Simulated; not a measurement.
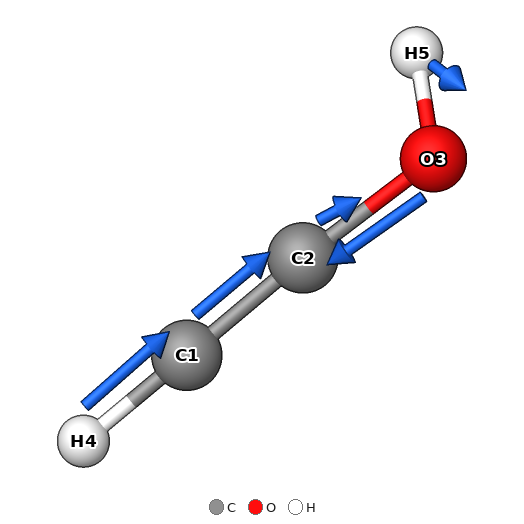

The arrows show one normal mode. Harmonic vibrations computed with RKS PBE0-D4/def2-TZVP at a stationary point of the same level.

> Describe the motion.

Mostly C–O stretching.

> At what wavenumber does it lie?

1111 cm⁻¹; it is mode 5 of 9 counted from the lowest.

The PBE0-D4/def2-TZVP vibrational analysis behind this (5 atoms in its input) took 10 s (wall time) on 4 threads of Arm Neoverse V2. The host was shared, so the time is rough. The program was a development build.
